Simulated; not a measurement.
# GaNiC4N4: one candidate of a structure search

Where does this trial cell of GaNiC4N4 go when cell and atoms are let free?

Computed with an electronic-structure code (DFT PBE, scalar-relativistic, plane waves, PAW, unless a step's input says otherwise).

## (1) The system as given

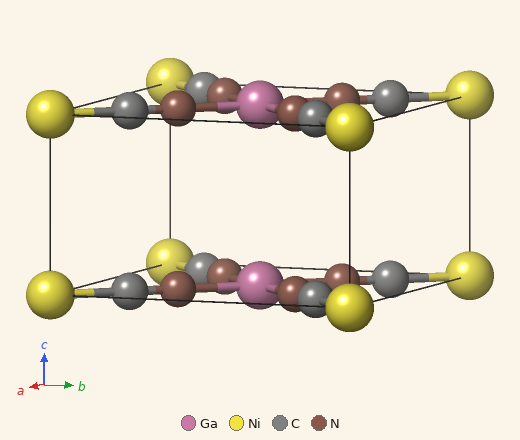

The starting structure, seen slightly off an axis (gallium pink, nickel yellow, carbon grey, nitrogen brown). Atoms on the faces are drawn again on the opposite ones.

As a file:

```cif
data_structure
_symmetry_space_group_name_H-M 'P 1'
_symmetry_Int_Tables_number 1
_cell_length_a 7.1729
_cell_length_b 7.1729
_cell_length_c 4.0422
_cell_angle_alpha 90.000
_cell_angle_beta 90.000
_cell_angle_gamma 90.000
_cell_volume 207.97
loop_
_atom_site_label
_atom_site_type_symbol
_atom_site_fract_x
_atom_site_fract_y
_atom_site_fract_z
_atom_site_occupancy
Ga1 Ga 0.50000 0.50000 0.00000 1
Ni1 Ni 0.00000 0.00000 0.00000 1
C1 C 0.18898 0.81102 0.00000 1
C2 C 0.81102 0.18898 0.00000 1
C3 C 0.18898 0.18898 0.00000 1
C4 C 0.81102 0.81102 0.00000 1
N1 N 0.30432 0.69568 0.00000 1
N2 N 0.69568 0.30432 0.00000 1
N3 N 0.30432 0.30432 0.00000 1
N4 N 0.69568 0.69568 0.00000 1
```

Recipe of the guess: stacked square cyanide-bridged sheets (P4/mmm, No. 123). The dimensions are guesses.

## (2) A first look at the guess

The input, input.yaml:

```yaml
crystal:
  lattice:
    - [7.17289119, 0.0, 0.0]
    - [0.0, 7.17289119, 0.0]
    - [0.0, 0.0, 4.04219126]
  atoms:
    - { symbol: Ga, position: [0.5, 0.5, 0.0] }
    - { symbol: Ni, position: [0.0, 0.0, 0.0], spin: 2.0 }
    - { symbol: C, position: [0.18897871, 0.81102129, 0.0] }
    - { symbol: C, position: [0.81102129, 0.18897871, 0.0] }
    - { symbol: C, position: [0.18897871, 0.18897871, 0.0] }
    - { symbol: C, position: [0.81102129, 0.81102129, 0.0] }
    - { symbol: "N", position: [0.30431782, 0.69568218, 0.0] }
    - { symbol: "N", position: [0.69568218, 0.30431782, 0.0] }
    - { symbol: "N", position: [0.30431782, 0.30431782, 0.0] }
    - { symbol: "N", position: [0.69568218, 0.69568218, 0.0] }
basis:
  ecutwfc: 420
kpoints:
  mp_grid: { grid: [4, 4, 4] }
hamiltonian:
  xc: pbe
scf:
  occupations: { method: gaussian, width: 0.1 }
  lower_state_search: "off"
output:
  forces: true
  stress: true
  eigenvalues: true
  populations: true
magnetization:
  spin_polarized: true
```

Started as:

```console
$ dft run input.yaml --threads 1 --pin off --max-ram 2560MiB --backend cpu --events-out ev --progress --plain --runs-dir out
```

Standard output, shortened:

```text
[...]
SCF converged after 21 iterations
Magnetization: 0.5411 μB (33.7706 up, 33.2294 down)
Absolute magnetization: 0.5740 μB (∫|ρ↑−ρ↓|, with the PAW one-centre terms)
Spin contamination: 0.0061 ħ² per cell (⟨S²⟩ above its minimum at these occupations)
[...]
Free energy (F): -12158.025644 eV
[...]
E sigma→0 (E₀):  -12158.021679 eV
Entropy (-TS):   -0.007931 eV (-0.793 meV/atom)
Fermi energy:    2.270378 eV
[...]
--- Forces (eV/Å), atoms counted from 1 ---
  atom   1  Ga     0.00000000     0.00000000     0.00000000
  atom   2  Ni    -0.00000000     0.00000000     0.00000000
  atom   3  C     -0.79184385     0.79184385     0.00000000
[...]
  atom   8  N     -0.25992550     0.25992550     0.00000000
[...]
--- Stress (GPa, compression-positive) ---
       -4.201111       0.000000       0.000000
        0.000000      -4.201111       0.000000
        0.000000       0.000000      -1.244868
  P = ⅓ Tr σ = -3.2157 GPa (-32.157 kbar)
--- Band table (eV; the first three rows and the last of 36) ---
[...]
--- Löwdin populations: 10 sites ---
  site symbol       q [e]    m [muB]
     0     Ga     12.3556     0.3183
     1     Ni     17.3025     0.0633
     2      C      4.0267     0.0383
     3      C      4.0267     0.0383
     4      C      4.0267     0.0383
     5      C      4.0267     0.0383
     6      N      5.1833    -0.0012
     7      N      5.1833    -0.0012
     8      N      5.1833    -0.0012
     9      N      5.1833    -0.0012
  spilling = 0.007489 (of n_electrons = 67.000000)
```

It took 37 s on 1 thread of Intel Xeon Platinum 8488C (Sapphire Rapids), shared host; peak memory 0.67 GiB.

Per atom:

| atom | moment in the atom's sphere (μB) | Löwdin electrons |
| --- | --- | --- |
| Ga1 | 0.04 | 12.36 |
| Ni2 | 0.07 | 17.30 |
| C3 | 0.01 | 4.03 |
| C4 | 0.01 | 4.03 |
| C5 | 0.01 | 4.03 |
| C6 | 0.01 | 4.03 |
| N7 | 0.00 | 5.18 |
| N8 | 0.00 | 5.18 |
| N9 | 0.00 | 5.18 |
| N10 | 0.00 | 5.18 |

The Löwdin counts miss 0.50 of the 67 electrons, which the atomic orbitals do not span, so they are no charges.

The probe gives pressure -3.2 GPa, largest force 1.12 eV/Å, gap on this mesh none (metal). A cheap, loose relaxation comes first.

[end of part 1 of 3]
